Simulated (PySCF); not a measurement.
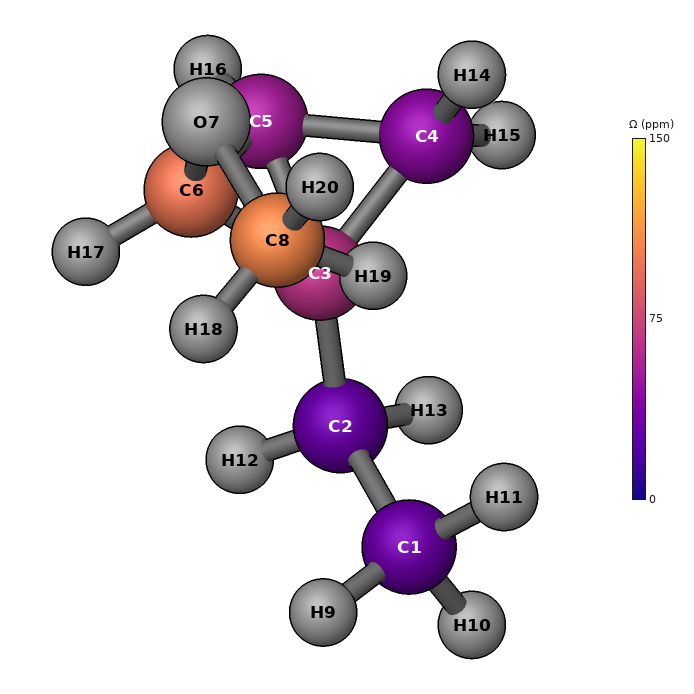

The C atoms are coloured by the span of their shielding tensor. Geometry: a frame of a GFN2-xTB molecular-dynamics simulation, not a minimum. Method: GIAO PBE0/pcSseg-1 NMR shielding, non-relativistic, gas phase (PySCF 2.14.0). Principal shieldings σ11 ≤ σ22 ≤ σ33, span Ω = σ33 − σ11, skew κ = 3(σiso − σ22)/Ω.

Give the shielding tensors of the C atoms.

```json
{"atom": "C1", "σ11": "148.4", "σ22": "163.9", "σ33": "179.3", "σiso": "163.9", "Ω": "30.9", "κ": "0.00"}
{"atom": "C2", "σ11": "150.2", "σ22": "166.8", "σ33": "179.9", "σiso": "165.7", "Ω": "29.7", "κ": "−0.12"}
{"atom": "C3", "σ11": "116.9", "σ22": "156.2", "σ33": "182.8", "σiso": "152.0", "Ω": "65.9", "κ": "−0.19"}
{"atom": "C4", "σ11": "128.5", "σ22": "163.8", "σ33": "172.8", "σiso": "155.0", "Ω": "44.2", "κ": "−0.59"}
{"atom": "C5", "σ11": "133.0", "σ22": "155.0", "σ33": "187.5", "σiso": "158.5", "Ω": "54.5", "κ": "0.19"}
{"atom": "C6", "σ11": "53.7", "σ22": "87.5", "σ33": "152.4", "σiso": "97.8", "Ω": "98.7", "κ": "0.32"}
{"atom": "C8", "σ11": "81.7", "σ22": "104.8", "σ33": "187.4", "σiso": "124.6", "Ω": "105.7", "κ": "0.56"}
```

Shieldings and span in ppm.

The PBE0/pcSseg-1 NMR shielding run behind this (20 atoms in its input) took 50 s on one thread of Arm Neoverse N1, with a peak memory of 1 GiB. The host was shared, so the time is rough.
